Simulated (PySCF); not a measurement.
**Run report: Si2H6O2, geometry relaxation**

System: Si2H6O2.
Method: PBE0-D3(BJ)/def2-SVPD geometry optimisation, gas phase (PySCF 2.14.0).

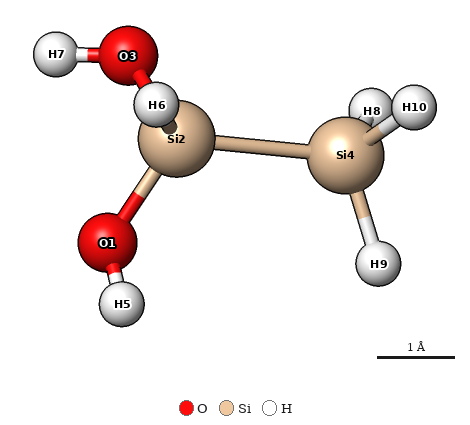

Figure 1. The structure as given in the input (ball-and-stick view, seen at a tilt; atoms are numbered from 1 in the order of the input).

Input:
```
{"job": {"xc": "PBE0", "basis": "def2-SVPD", "d3": "d3bj", "grid": 2, "kind": "geom"}, "charge": 0, "multiplicity": 1}
O     -1.924225     0.034319    -0.121439
Si    -0.428050     0.538234     0.323943
O     -0.119964     1.800927    -0.647329
Si     1.239986    -0.974784    -0.102550
H     -2.333211    -0.720507     0.287012
H     -0.556479     1.017608     1.710122
H     -0.821804     2.398016    -0.894362
H      2.037679    -0.693353    -1.298638
H      0.726060    -2.343952    -0.278551
H      2.180007    -1.056509     1.021793
```

The first line tells a small driver script what to run in PySCF; the rest is the geometry in Å.

Machine: 1 CPU thread, shared host.

Run as:
```bash
OMP_NUM_THREADS=1 python <driver script> task.json out
```

Output:
```
step   0  E = -732.42844240  max force = 0.019097
step   1  E = -732.43421449  max force = 0.001539
step   2  E = -732.43434569  max force = 0.000774
step   3  E = -732.43442815  max force = 0.000723
step   4  E = -732.43454516  max force = 0.001204
step   5  E = -732.43477182  max force = 0.001962
step   6  E = -732.43498405  max force = 0.002204
step   7  E = -732.43519968  max force = 0.001261
step   8  E = -732.43529947  max force = 0.000896
step   9  E = -732.43535407  max force = 0.000799
step  10  E = -732.43550908  max force = 0.001313
step  11  E = -732.43568198  max force = 0.001683
step  12  E = -732.43580165  max force = 0.001631
step  13  E = -732.43584929  max force = 0.001033
step  14  E = -732.43587061  max force = 0.000413
step  15  E = -732.43588165  max force = 0.000388
optimisation converged
```

Trajectory as extended XYZ (Å, eV, eV/Å), 16 frames, from step=0 to step=15:
```
10
Properties=species:S:1:pos:R:3:forces:R:3 step=0 energy=-19930.39308
O    -1.9242    0.0343   -0.1214   -0.8901  -0.3034  -0.5360
Si   -0.4280    0.5382    0.3239   -0.0653   0.0075   0.6431
O    -0.1200    1.8009   -0.6473    0.6569   0.9820  -0.9120
Si    1.2400   -0.9748   -0.1026    0.3960  -0.4990   0.0896
H    -2.3332   -0.7205    0.2870   -0.2240  -0.3244   0.1746
H    -0.5565    1.0176    1.7101    0.1896  -0.0344   0.5772
H    -0.8218    2.3980   -0.8944   -0.2179   0.2068  -0.0162
H     2.0377   -0.6934   -1.2986    0.1689   0.3058  -0.4874
H     0.7261   -2.3439   -0.2786   -0.3491  -0.3894  -0.0144
H     2.1800   -1.0565    1.0218    0.3350   0.0484   0.4816
10
Properties=species:S:1:pos:R:3:forces:R:3 step=1 energy=-19930.55015
O    -1.9420   -0.0100   -0.2120    0.0791   0.0568  -0.0379
Si   -0.4305    0.5467    0.2673   -0.0711  -0.0667   0.0658
O    -0.0875    1.8497   -0.7137   -0.0199  -0.0514   0.0182
Si    1.2735   -1.0360   -0.0823    0.0010   0.0050  -0.0294
H    -2.3446   -0.7539    0.2403    0.0279   0.0156   0.0285
H    -0.5043    0.9530    1.7097   -0.0508   0.0378  -0.0405
H    -0.7920    2.4811   -0.8820    0.0102   0.0108   0.0340
H     2.0208   -0.6965   -1.3297    0.0155  -0.0623  -0.0007
H     0.6615   -2.3973   -0.2153    0.0233   0.0300  -0.0100
H     2.2228   -1.0694    1.0745   -0.0151   0.0245  -0.0280
10
Properties=species:S:1:pos:R:3:forces:R:3 step=2 energy=-19930.55371
O    -1.9406   -0.0073   -0.2190    0.0219   0.0025  -0.0398
Si   -0.4328    0.5434    0.2691   -0.0143  -0.0159   0.0347
O    -0.0868    1.8476   -0.7068    0.0084  -0.0104  -0.0232
Si    1.2746   -1.0374   -0.0862   -0.0044   0.0214  -0.0170
H    -2.3440   -0.7470    0.2390   -0.0012   0.0012   0.0223
H    -0.5210    0.9608    1.7060   -0.0256  -0.0002  -0.0023
H    -0.7886    2.4842   -0.8659    0.0101   0.0154   0.0298
H     2.0259   -0.7171   -1.3359   -0.0019  -0.0268  -0.0037
H     0.6668   -2.3990   -0.2118   -0.0002  -0.0026   0.0005
H     2.2240   -1.0609    1.0684    0.0073   0.0154  -0.0012
10
Properties=species:S:1:pos:R:3:forces:R:3 step=3 energy=-19930.55596
O    -1.9392   -0.0089   -0.2319   -0.0151  -0.0365  -0.0322
Si   -0.4362    0.5398    0.2682    0.0255   0.0231   0.0053
O    -0.0809    1.8466   -0.7003    0.0117   0.0031  -0.0372
Si    1.2740   -1.0382   -0.0894   -0.0022   0.0110   0.0058
H    -2.3457   -0.7422    0.2341   -0.0138   0.0064   0.0081
H    -0.5407    0.9618    1.7021   -0.0078  -0.0266   0.0165
H    -0.7742    2.4964   -0.8419    0.0105   0.0217   0.0238
H     2.0228   -0.7416   -1.3460   -0.0133   0.0042  -0.0083
H     0.6692   -2.4021   -0.1988   -0.0082  -0.0115   0.0151
H     2.2287   -1.0443    1.0607    0.0128   0.0052   0.0031
10
Properties=species:S:1:pos:R:3:forces:R:3 step=4 energy=-19930.55914
O    -1.9372   -0.0143   -0.2588   -0.0379  -0.0619  -0.0205
Si   -0.4424    0.5333    0.2634    0.0583   0.0609  -0.0346
O    -0.0685    1.8461   -0.6905   -0.0006   0.0080  -0.0342
Si    1.2718   -1.0399   -0.0924    0.0018  -0.0076   0.0280
H    -2.3533   -0.7344    0.2200   -0.0248   0.0127  -0.0077
H    -0.5720    0.9532    1.6954    0.0079  -0.0480   0.0312
H    -0.7410    2.5241   -0.7954    0.0147   0.0221   0.0156
H     2.0063   -0.7804   -1.3652   -0.0244   0.0351  -0.0132
H     0.6725   -2.4084   -0.1644   -0.0115  -0.0166   0.0317
H     2.2413   -1.0120    1.0448    0.0165  -0.0049   0.0038
10
Properties=species:S:1:pos:R:3:forces:R:3 step=5 energy=-19930.56531
O    -1.9328   -0.0278   -0.3270   -0.0563  -0.0804   0.0066
Si   -0.4572    0.5174    0.2479    0.0910   0.1009  -0.0983
O    -0.0408    1.8456   -0.6678   -0.0228   0.0193  -0.0065
Si    1.2663   -1.0442   -0.0965    0.0041  -0.0437   0.0587
H    -2.3802   -0.7117    0.1772   -0.0364   0.0206  -0.0335
H    -0.6410    0.9199    1.6789    0.0294  -0.0677   0.0452
H    -0.6511    2.5876   -0.6779    0.0166   0.0113  -0.0055
H     1.9514   -0.8657   -1.4097   -0.0386   0.0733  -0.0223
H     0.6853   -2.4222   -0.0665   -0.0069  -0.0182   0.0531
H     2.2778   -0.9315    0.9982    0.0199  -0.0155   0.0026
10
Properties=species:S:1:pos:R:3:forces:R:3 step=6 energy=-19930.57108
O    -1.9288   -0.0398   -0.3944   -0.0432  -0.0633   0.0259
Si   -0.4713    0.5019    0.2300    0.0776   0.0915  -0.1133
O    -0.0191    1.8470   -0.6442   -0.0221   0.0275   0.0244
Si    1.2612   -1.0488   -0.0973    0.0007  -0.0617   0.0637
H    -2.4156   -0.6839    0.1260   -0.0326   0.0218  -0.0423
H    -0.6996    0.8761    1.6627    0.0361  -0.0609   0.0399
H    -0.5580    2.6379   -0.5607    0.0021  -0.0035  -0.0259
H     1.8818   -0.9406   -1.4497   -0.0396   0.0726  -0.0241
H     0.7082   -2.4318    0.0439    0.0042  -0.0104   0.0524
H     2.3188   -0.8505    0.9405    0.0168  -0.0136  -0.0006
10
Properties=species:S:1:pos:R:3:forces:R:3 step=7 energy=-19930.57695
O    -1.9245   -0.0466   -0.4456    0.0046  -0.0171   0.0234
Si   -0.4792    0.4905    0.2148    0.0183   0.0428  -0.0649
O    -0.0079    1.8518   -0.6246    0.0019   0.0116   0.0454
Si    1.2589   -1.0538   -0.0925   -0.0010  -0.0421   0.0295
H    -2.4500   -0.6577    0.0764   -0.0170   0.0152  -0.0239
H    -0.7313    0.8303    1.6531    0.0203  -0.0304   0.0166
H    -0.4949    2.6664   -0.4780   -0.0212  -0.0109  -0.0334
H     1.8111   -0.9879   -1.4775   -0.0216   0.0291  -0.0135
H     0.7381   -2.4369    0.1441    0.0086   0.0036   0.0277
H     2.3574   -0.7887    0.8867    0.0072  -0.0018  -0.0068
10
Properties=species:S:1:pos:R:3:forces:R:3 step=8 energy=-19930.57967
O    -1.9195   -0.0454   -0.4621    0.0305   0.0115   0.0069
Si   -0.4776    0.4874    0.2114   -0.0255   0.0001  -0.0072
O    -0.0067    1.8566   -0.6144    0.0267  -0.0047   0.0461
Si    1.2608   -1.0571   -0.0866    0.0008  -0.0005  -0.0108
H    -2.4648   -0.6452    0.0517   -0.0048   0.0064   0.0020
H    -0.7311    0.8053    1.6552   -0.0019  -0.0044  -0.0021
H    -0.4939    2.6703   -0.4644   -0.0292  -0.0106  -0.0286
H     1.7761   -0.9963   -1.4866   -0.0020  -0.0139  -0.0017
H     0.7559   -2.4388    0.1885    0.0029   0.0077   0.0056
H     2.3785   -0.7693    0.8641    0.0025   0.0084  -0.0102
10
Properties=species:S:1:pos:R:3:forces:R:3 step=9 energy=-19930.58115
O    -1.9143   -0.0437   -0.4710    0.0252   0.0143  -0.0049
Si   -0.4760    0.4852    0.2127   -0.0341  -0.0208   0.0192
O    -0.0052    1.8594   -0.6035    0.0394   0.0026   0.0411
Si    1.2639   -1.0573   -0.0841    0.0016   0.0208  -0.0254
H    -2.4724   -0.6364    0.0367    0.0011   0.0029   0.0142
H    -0.7336    0.7897    1.6591   -0.0106   0.0046  -0.0092
H    -0.5036    2.6679   -0.4632   -0.0286  -0.0101  -0.0261
H     1.7562   -1.0064   -1.4930    0.0047  -0.0294   0.0033
H     0.7684   -2.4367    0.2167   -0.0005   0.0035  -0.0022
H     2.3942   -0.7543    0.8465    0.0017   0.0117  -0.0100
10
Properties=species:S:1:pos:R:3:forces:R:3 step=10 energy=-19930.58537
O    -1.8959   -0.0401   -0.5030   -0.0003   0.0090  -0.0405
Si   -0.4734    0.4760    0.2197   -0.0376  -0.0575   0.0675
O     0.0033    1.8685   -0.5588    0.0642   0.0322   0.0276
Si    1.2754   -1.0544   -0.0795    0.0005   0.0541  -0.0468
H    -2.4956   -0.6043   -0.0116    0.0118  -0.0034   0.0420
H    -0.7559    0.7371    1.6703   -0.0234   0.0194  -0.0193
H    -0.5333    2.6581   -0.4565   -0.0238  -0.0099  -0.0202
H     1.6902   -1.0590   -1.5145    0.0157  -0.0511   0.0123
H     0.8158   -2.4217    0.3157   -0.0069  -0.0081  -0.0154
H     2.4472   -0.6929    0.7752   -0.0002   0.0155  -0.0071
10
Properties=species:S:1:pos:R:3:forces:R:3 step=11 energy=-19930.59008
O    -1.8720   -0.0373   -0.5448   -0.0216  -0.0042  -0.0767
Si   -0.4730    0.4628    0.2307   -0.0264  -0.0653   0.0866
O     0.0162    1.8807   -0.4908    0.0709   0.0546   0.0175
Si    1.2904   -1.0473   -0.0771   -0.0027   0.0547  -0.0471
H    -2.5213   -0.5587   -0.0700    0.0145  -0.0043   0.0608
H    -0.7976    0.6678    1.6816   -0.0244   0.0252  -0.0213
H    -0.5668    2.6425   -0.4497   -0.0172  -0.0082  -0.0114
H     1.6052   -1.1480   -1.5339    0.0188  -0.0490   0.0158
H     0.8872   -2.3893    0.4452   -0.0092  -0.0173  -0.0211
H     2.5095   -0.6057    0.6658   -0.0027   0.0138  -0.0030
10
Properties=species:S:1:pos:R:3:forces:R:3 step=12 energy=-19930.59333
O    -1.8519   -0.0353   -0.5795   -0.0314  -0.0173  -0.0839
Si   -0.4747    0.4509    0.2422   -0.0031  -0.0387   0.0626
O     0.0291    1.8925   -0.4217    0.0461   0.0443   0.0042
Si    1.3023   -1.0397   -0.0787   -0.0033   0.0222  -0.0190
H    -2.5378   -0.5143   -0.1114    0.0101   0.0040   0.0535
H    -0.8430    0.6089    1.6880   -0.0118   0.0174  -0.0110
H    -0.5912    2.6249   -0.4513   -0.0093  -0.0024   0.0007
H     1.5374   -1.2373   -1.5404    0.0104  -0.0221   0.0089
H     0.9547   -2.3528    0.5482   -0.0036  -0.0145  -0.0173
H     2.5527   -0.5304    0.5613   -0.0040   0.0070   0.0014
10
Properties=species:S:1:pos:R:3:forces:R:3 step=13 energy=-19930.59463
O    -1.8506   -0.0348   -0.5858   -0.0237  -0.0203  -0.0531
Si   -0.4760    0.4494    0.2433    0.0134  -0.0066   0.0238
O     0.0359    1.8954   -0.4078    0.0181   0.0166  -0.0002
Si    1.3022   -1.0399   -0.0816   -0.0016   0.0015   0.0014
H    -2.5364   -0.5034   -0.1062    0.0010   0.0109   0.0281
H    -0.8563    0.6056    1.6856   -0.0020   0.0012   0.0003
H    -0.5903    2.6223   -0.4517   -0.0022   0.0001   0.0031
H     1.5374   -1.2516   -1.5410    0.0005  -0.0004   0.0010
H     0.9592   -2.3526    0.5497   -0.0004  -0.0035  -0.0075
H     2.5526   -0.5230    0.5524   -0.0031   0.0006   0.0031
10
Properties=species:S:1:pos:R:3:forces:R:3 step=14 energy=-19930.59521
O    -1.8514   -0.0348   -0.5951   -0.0041  -0.0212  -0.0099
Si   -0.4774    0.4474    0.2393    0.0108   0.0162  -0.0066
O     0.0444    1.8946   -0.4036    0.0001  -0.0030   0.0048
Si    1.2995   -1.0437   -0.0832    0.0027  -0.0096   0.0055
H    -2.5383   -0.4883   -0.1018   -0.0080   0.0154   0.0023
H    -0.8666    0.6053    1.6789    0.0022  -0.0082   0.0045
H    -0.5762    2.6270   -0.4354    0.0018   0.0017  -0.0008
H     1.5387   -1.2600   -1.5412   -0.0027   0.0103  -0.0025
H     0.9572   -2.3572    0.5468   -0.0005   0.0025  -0.0005
H     2.5476   -0.5229    0.5522   -0.0023  -0.0041   0.0033
10
Properties=species:S:1:pos:R:3:forces:R:3 step=15 energy=-19930.59551
O    -1.8515   -0.0334   -0.6007    0.0116  -0.0199   0.0136
Si   -0.4775    0.4456    0.2373    0.0021   0.0191  -0.0172
O     0.0514    1.8933   -0.3998   -0.0082  -0.0079   0.0069
Si    1.2979   -1.0472   -0.0838    0.0014  -0.0099   0.0031
H    -2.5430   -0.4720   -0.1001   -0.0108   0.0175  -0.0102
H    -0.8720    0.6020    1.6757    0.0036  -0.0091   0.0044
H    -0.5659    2.6287   -0.4275    0.0042   0.0014  -0.0023
H     1.5388   -1.2613   -1.5419   -0.0015   0.0110  -0.0022
H     0.9547   -2.3617    0.5434   -0.0009   0.0032   0.0010
H     2.5447   -0.5265    0.5542   -0.0015  -0.0055   0.0028
```

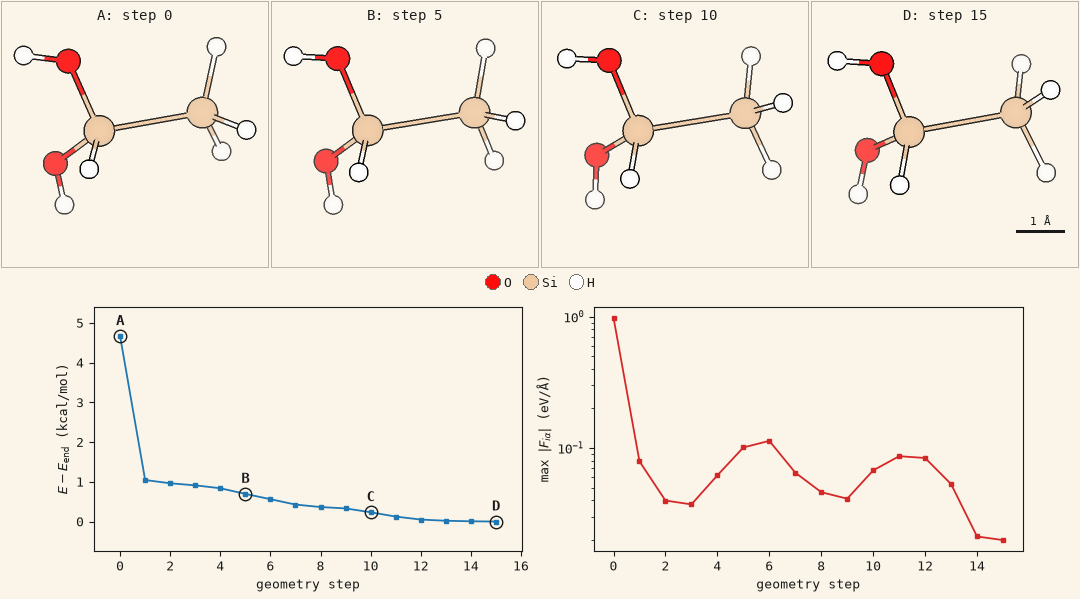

Figure 2. Frames of the relaxation (ball-and-stick view, seen at a tilt) above the curves, on which the letters mark them (steps are counted from 0).

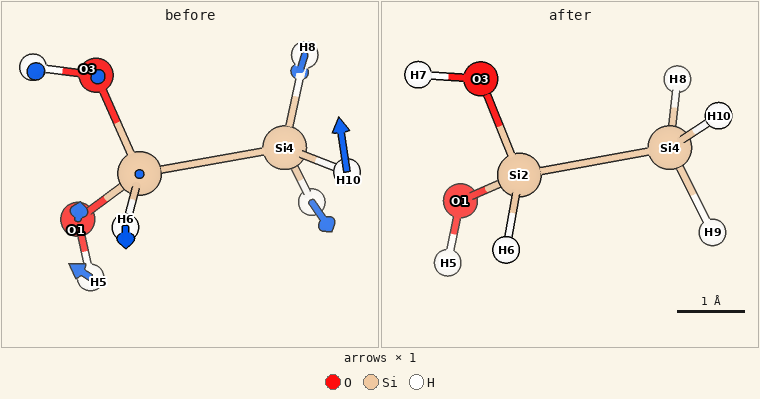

Figure 3. Before (left) and after (right) the relaxation, at one scale (ball-and-stick view, seen at a tilt). The blue arrows give the displacements, at true length. The largest move after the best rigid fit is that of H9, 0.88 Å. By element the largest moves are H 0.88 Å, O 0.43 Å, Si 0.12 Å. Among the contacts that change: Si2–Si4 2.292 → 2.342 Å, Si2–O3 1.623 → 1.668 Å, O1–Si2 1.640 → 1.679 Å, Si4–H8 1.465 → 1.493 Å. Among the angles that change: Si2–Si4–H8 114.9° → 110.3°, O1–Si2–O3 104.5° → 108.5°, Si2–O1–H5 121.3° → 117.4°. Over 15 geometry steps the energy falls by 4.67 kcal/mol. Largest force component: 0.98 eV/Å at the start, 0.02 eV/Å at the end. (Atoms are counted from 1 in the order of the input.)

Summary:

| quantity | value |
| --- | --- |
| outcome | converged |
| total energy | −732.435882 hartree |
| dipole moment | 2.04 D |
| point group | C1 |
| wall time | 2.1 min |
| peak memory | 0.61 GiB |

Hardware: one thread of Arm Neoverse V1. The machine was shared with other jobs.
